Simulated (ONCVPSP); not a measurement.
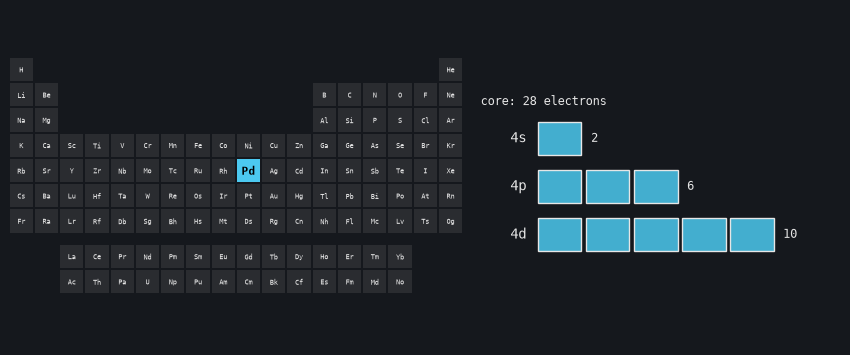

Left, the place of palladium in the periodic table; right, the valence shells of the reference configuration: a box for each of the 2l + 1 orbitals, shaded by the share of the shell that is filled, with the electron count at the right.

## Pd: pseudopotential generation

System: palladium (Pd, Z = 46), core [Ar] 3d10, reference valence 4s2 4p6 4d10, valence charge 18.
Method: ONCV potential, PBE, scalar-relativistic, made with ONCVPSP 4.0.1.

The input:
```
# ATOM AND REFERENCE CONFIGURATION
# atsym  z   nc   nv     iexc    psfile
  Pd 46.00    6    3        4      upf
#
#   n    l    f
    1    0    2.00
    2    0    2.00
    2    1    6.00
    3    0    2.00
    3    1    6.00
    3    2   10.00
    4    0    2.00
    4    1    6.00
    4    2   10.00
#
# PSEUDOPOTENTIAL AND OPTIMIZATION
# lmax
    2
#
#   l,   rc,      ep,       ncon, nbas, qcut
    0    0.95    0.00    4    7    8.90
    1    1.05    0.00    3    8    8.00
    2    2.15    0.00    3    7    7.00
#
# LOCAL POTENTIAL
# lloc, lpopt,  rc(5),   dvloc0
    4    5    0.80   -1.00
#
# VANDERBILT-KLEINMAN-BYLANDER PROJECTORs
# l, nproj, debl
    0    2    2.50
    1    3    2.70
    2    2    1.40
#
# MODEL CORE CHARGE
# icmod, fcfact, rcfact
    3    1.75    1.75
#
# LOG DERIVATIVE ANALYSIS
# epsh1, epsh2, depsh
   -5.00    5.00    0.04
#
# OUTPUT GRID
# rlmax, drl
    6.00    0.01
#
# TEST CONFIGURATIONS
# ncnf
    4
# nvcnf
#   n    l    f
    3
    4    0    2.00
    4    1    6.00
    4    2    9.00
#
    3
    4    0    2.00
    4    1    6.00
    4    2    8.00
#
    3
    4    0    2.00
    4    1    6.00
    4    2    7.00
#
    3
    4    0    1.00
    4    1    6.00
    4    2   10.00
#
```

Hardware: 1 CPU thread, shared host.

Launched with:
```bash
oncvpsp.x < Pd.dat > Pd.out
```

Log (extracts):
```
ONCVPSP  (Optimized Norm-Conservinng Vanderbilt PSeudopotential)
scalar-relativistic version 4.0.1

#   n    l    f        energy (Ha)
    1    0    2.00    -8.8809807E+02
    2    0    2.00    -1.2966141E+02
    2    1    6.00    -1.1624568E+02
    3    0    2.00    -2.3374806E+01
    3    1    6.00    -1.8965080E+01
    3    2   10.00    -1.1962057E+01
    4    0    2.00    -3.1358850E+00
    4    1    6.00    -1.8815280E+00
    4    2   10.00    -1.4875187E-01

Reference configufation results
  iterations    33
  all-electron total energy (Ha)   -5.04589139D+03

Begin loop to  construct optimized pseudo wave functions
and semi-local pseudopoentials for all angular momenta

WARNING wellstate: negative energy specified for n= 5 l=  0
WARNING scattering state with energy  0.25000000
WARNING will be used for the first projector

   Wellstate for l =  0  n =  5
     eigenvalue =   0.2500
     asymptotic potential =   0.7500
     half-point radius =  2.5852

Calculating optimized projector #   1

 for l=   0

    Fraction of norm inside rc  0.542630
    Optimizing pswf for qcut=   8.90 a_B^-1,  ecut=  39.61 Ha
    Residual kinetic energy error=  7.79D-04 Ha
 ERROR pspot:  first pseudo wave function has node,          program will stop
 ERROR pspot: try changing psp parameters for this l
```

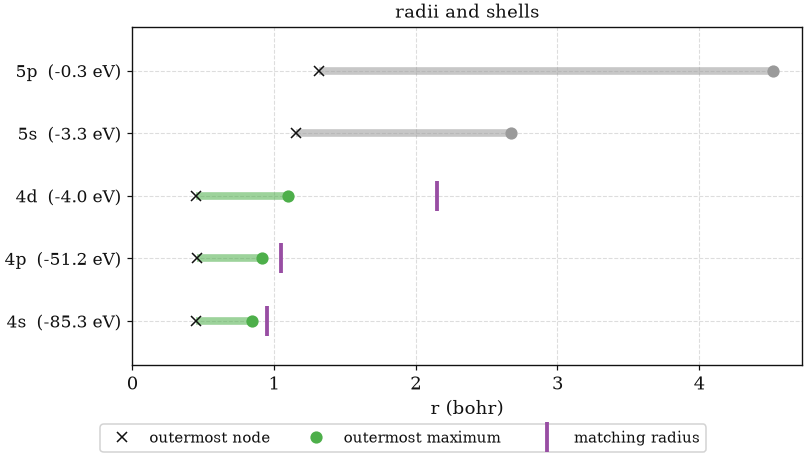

Outer shells of the all-electron reference atom: each bar runs from the outermost node (or the nucleus) to the outermost maximum of u(r); the tick is the radius chosen for the pseudo-wave. Shells without a tick have no pseudo-wave of their own. Levels, nodes and maxima are from ld1.x, scalar-relativistic.

- Radii against the shells: 4s: 0.95 bohr, outside the maximum; 4p: 1.05 bohr, outside the maximum; 4d: 2.15 bohr, outside the maximum.

What the run reported:

| quantity | value |
| --- | --- |
| outcome | ended with an error |

Diagnosis:

The generator stopped with the message “ERROR pspot: first pseudo wave function has node, program will stop”. In words: the optimised pseudo-wave of the first projector has a node, so the radial equation cannot be inverted for a potential. It was at work on the s channel when it stopped.

The ONCVPSP run behind this lasted 0.19 s of wall time on one thread (processor not recorded).
